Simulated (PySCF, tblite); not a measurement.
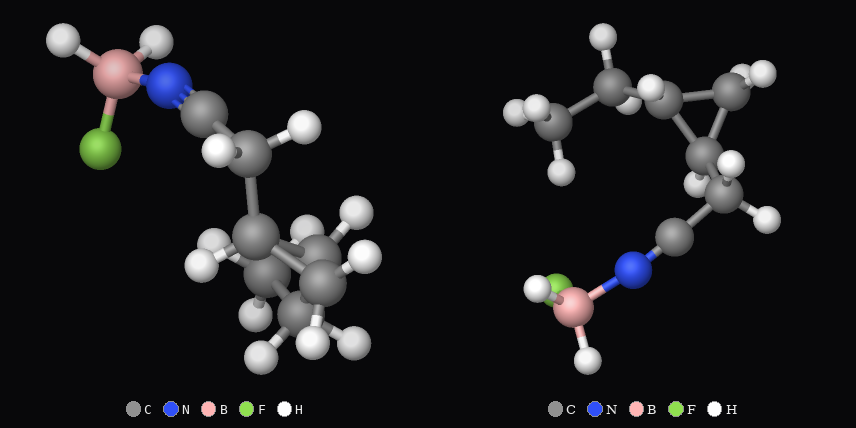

Both panels show the same species.

Computed geometry: GFN2-xTB optimisation. A GFN2-xTB frequency run at this geometry shows a minimum.

Identify the structure.

It has 23 atoms: 7 carbon, 13 hydrogen, 1 boron, 1 fluorine and 1 nitrogen (C₇H₁₃BFN). SMILES: `CC[C@@H]1C[C@H]1CC#[N+][BH2-]F`. Independent rings (smallest set): 1 of 3 members. Among its groups: B–H bond. The point group is C1. Coordination, clear cases only: 3 C tetrahedral; 1 C linear; 1 B tetrahedral.

More results for the same structure follow; atom numbers are the same in all pictures, views and colours differ.

Shape

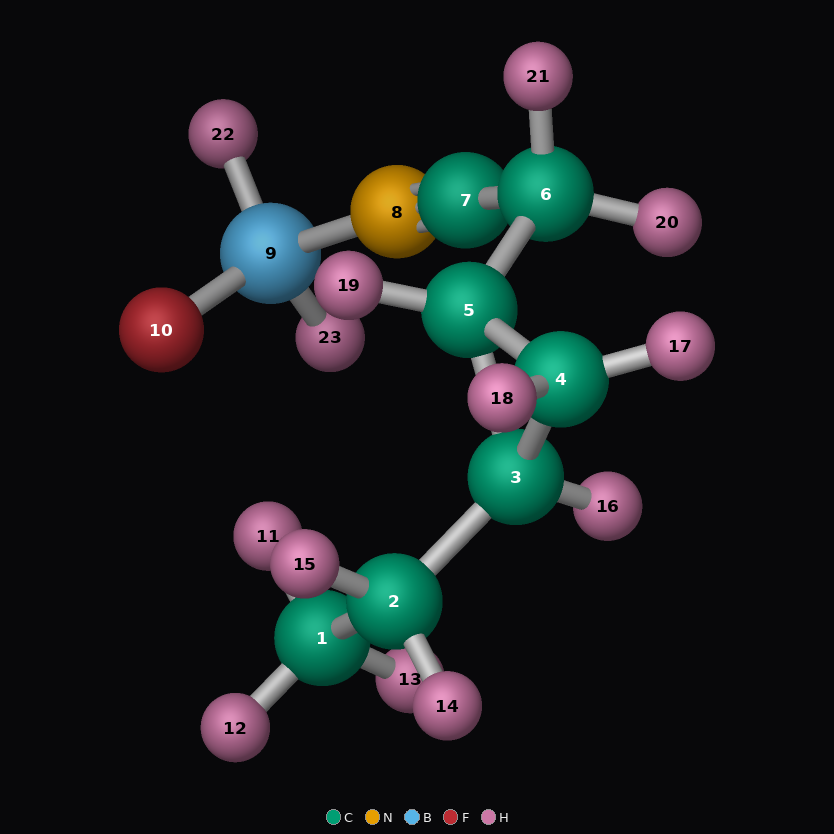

Numbered structure. A GFN2-xTB frequency run at this geometry shows a minimum.

What are the angles C3–C4–H17, C3–C4–H18, C3–C5–C4, C4–C3–C5, C4–C5–C6, C5–C3–H16, C5–C4–H17, C5–C4–H18, C5–C6–H20, C7–C6–H21, N8–B9–H22, F10–B9–H23?

```
     angle  degrees
 C3–C4–H17    118.7
 C3–C4–H18    118.5
  C3–C5–C4     60.0
  C4–C3–C5     60.0
  C4–C5–C6    119.7
 C5–C3–H16    116.4
 C5–C4–H17    118.5
 C5–C4–H18    117.6
 C5–C6–H20    110.6
 C7–C6–H21    109.6
 N8–B9–H22    106.0
F10–B9–H23    112.2
```

NMR shielding

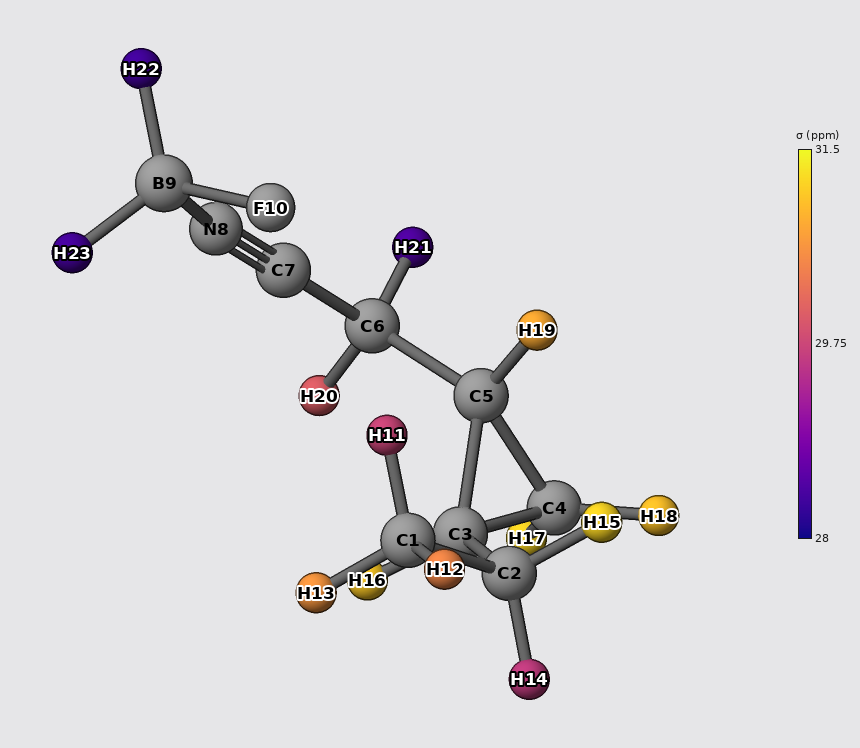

Atoms are coloured by their isotropic NMR shieldings (H only, the others grey). A GFN2-xTB frequency run at this geometry shows a minimum. Method: GIAO PBE0/pcSseg-1 NMR shielding, non-relativistic, gas phase (PySCF 2.14.0).

List the isotropic NMR shieldings of the H atoms.

```tsv
atom	σ (ppm)
H11	29.74
H12	30.50
H13	30.65
H14	29.63
H15	31.23
H16	31.12
H17	31.21
H18	31.05
H19	30.84
H20	30.02
H21	28.49
H22	28.38
H23	28.40
```

Electronic properties

A GFN2-xTB frequency run at this geometry shows a minimum. Level of theory: PBE0/pcSseg-1, gas phase (PySCF 2.14.0).

What is the HOMO energy (Kohn–Sham orbital)?

−7.19 eV.

What is the HOMO–LUMO gap?

6.34 eV.

Estimate the dipole moment.

7.73 D.

Bond orders

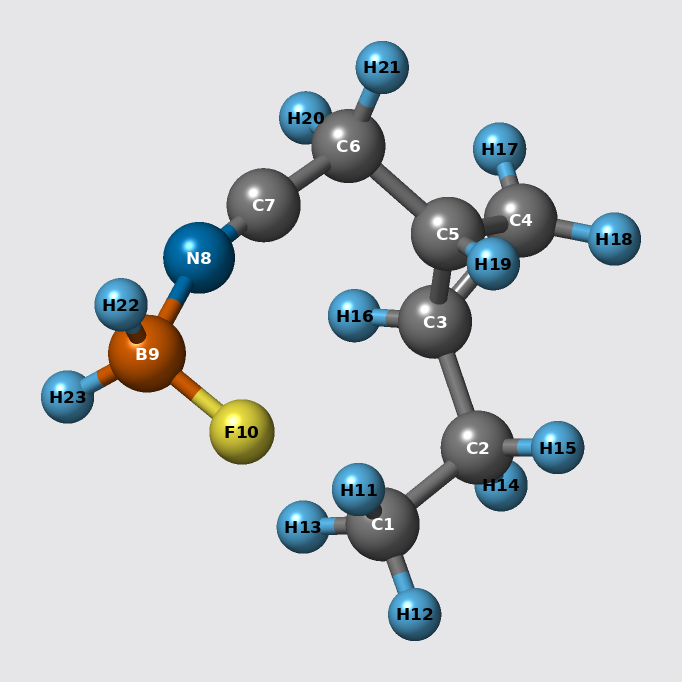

Every bond is drawn as one stick. A GFN2-xTB frequency run at this geometry shows a minimum. Method: PBE0/pcSseg-1 (PySCF 2.14.0).

Which bond between heavy atoms has the highest Mayer bond order?

C7–N8, 2.63, at a length of 1.147 Å.

Which bond between heavy atoms has the lowest Mayer bond order?

N8–B9, 0.65, at 1.531 Å.

List the Mayer bond orders of C1–C2, C2–C3, C3–C4, C3–C5, C4–C5, C5–C6, C6–C7, C7–N8, N8–B9, B9–F10 (bonds between heavy atoms, one of each equivalent set).

```
  bond  Mayer order  length (Å)
 C1–C2         1.06       1.526
 C2–C3         1.02       1.510
 C3–C4         0.95       1.501
 C3–C5         0.89       1.501
 C4–C5         0.96       1.502
 C5–C6         0.99       1.523
 C6–C7         1.04       1.431
 C7–N8         2.63       1.147
 N8–B9         0.65       1.531
B9–F10         0.89       1.398
```

Charges

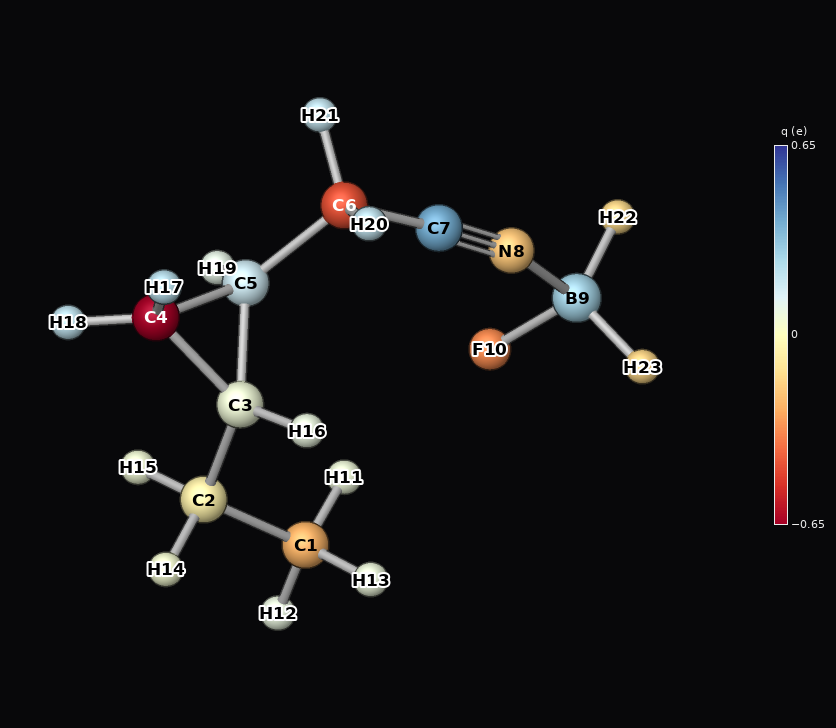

Atoms are coloured by their ESP-fitted charges. A GFN2-xTB frequency run at this geometry shows a minimum. Properties computed with PBE0/pcSseg-1, gas phase (PySCF 2.14.0).

Which atom carries the highest charge (most positive or least negative)?

C7 (0.39 e).

And the lowest?

C4 (−0.64 e).

Give the ESP-fitted charges atom by atom.

| atom | value (e) |
| --- | --- |
| C1 | −0.24 |
| C2 | −0.05 |
| C3 | 0.06 |
| C4 | −0.64 |
| C5 | 0.17 |
| C6 | −0.45 |
| C7 | 0.39 |
| N8 | −0.19 |
| B9 | 0.27 |
| F10 | −0.33 |
| H11 | 0.06 |
| H12 | 0.08 |
| H13 | 0.07 |
| H14 | 0.04 |
| H15 | 0.06 |
| H16 | 0.08 |
| H17 | 0.22 |
| H18 | 0.20 |
| H19 | 0.09 |
| H20 | 0.20 |
| H21 | 0.20 |
| H22 | −0.14 |
| H23 | −0.15 |

The geometry is semi-empirical. Around B such bond lengths and angles can be off by a tenth of an ångström or more and by several degrees, and values that hang on the shape move with them.

Wall time with 23 atoms in the input: PBE0/pcSseg-1 NMR shielding in PySCF, 3 min, on one thread of Intel Xeon at 2.5 GHz. The hosts were shared with other jobs.
